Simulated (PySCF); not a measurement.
# TiS (triplet): what the fields show

```json
{"atom": "Ti", "x (Å)": "0.0000", "y (Å)": "0.0000", "z (Å)": "-0.8297"}
{"atom": "S", "x (Å)": "0.0000", "y (Å)": "0.0000", "z (Å)": "1.2443"}
```

⟨S²⟩ = 2.05, above the pure value of 2.00.

Level of theory: PBE0/def2-TZVPP, non-relativistic Hamiltonian with scalar-relativistic core potentials where named, at a bond length of 2.074 Å in PySCF.

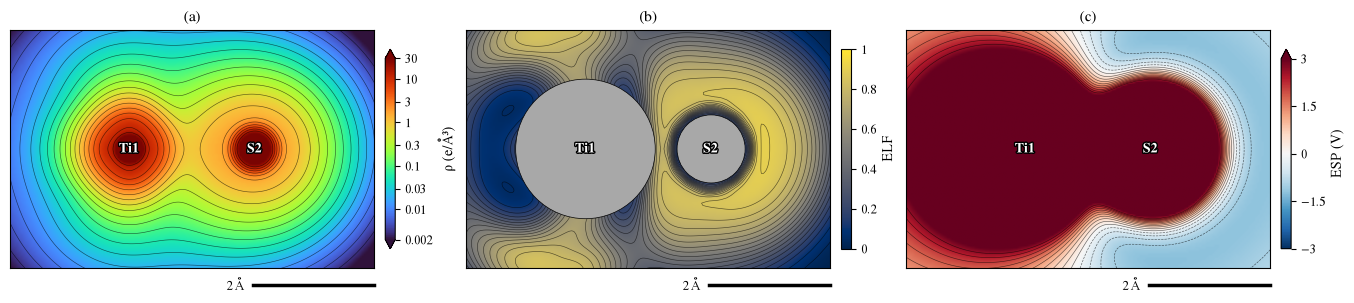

Figure 1. (a) electron density; (b) electron localisation function; (c) molecular electrostatic potential on a plane that holds the molecular axis. Grey discs cover the atomic cores in the ELF map.

Read the bonding off the picture.

- The plane passes through Ti and S nuclei.
- Ti–S (2.07 Å): ρ at the midpoint is about 0.93 e/Å³; the ELF peaks at about 0.75 in the valence shell of S, 0.8 Å from its nucleus, and is about 0.50 at the midpoint.
- In this plane, outside the dense part of the molecule, the potential is most negative (−1.3 V) near S2.

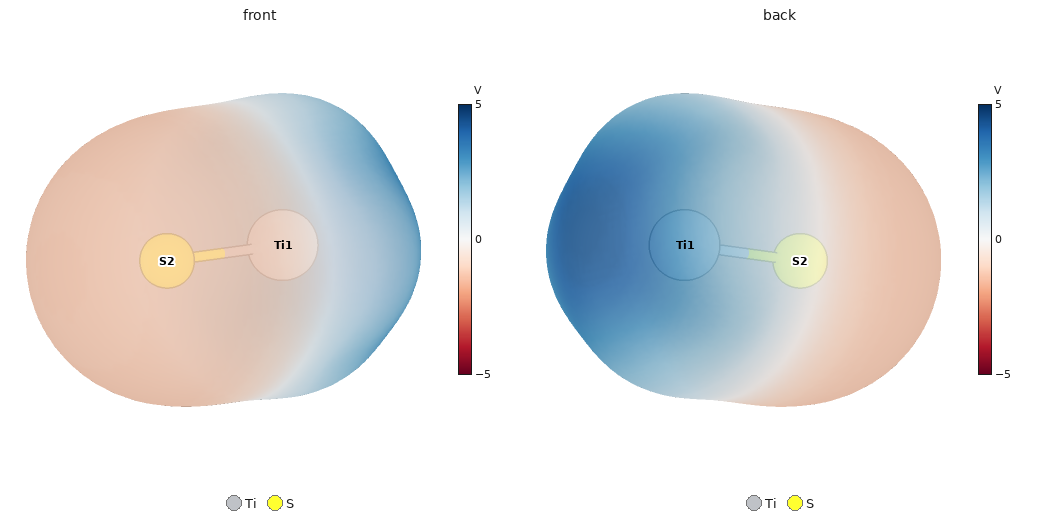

Figure 2. The molecular electrostatic potential painted on the density surface at 0.002 e/bohr³, seen from the front and from behind; the colour scale runs from red (negative) to blue (positive).

Describe the electrostatic potential map.

The most negative region (about −1.2 V) lies over S2, the most positive (about +4.3 V) over Ti1.
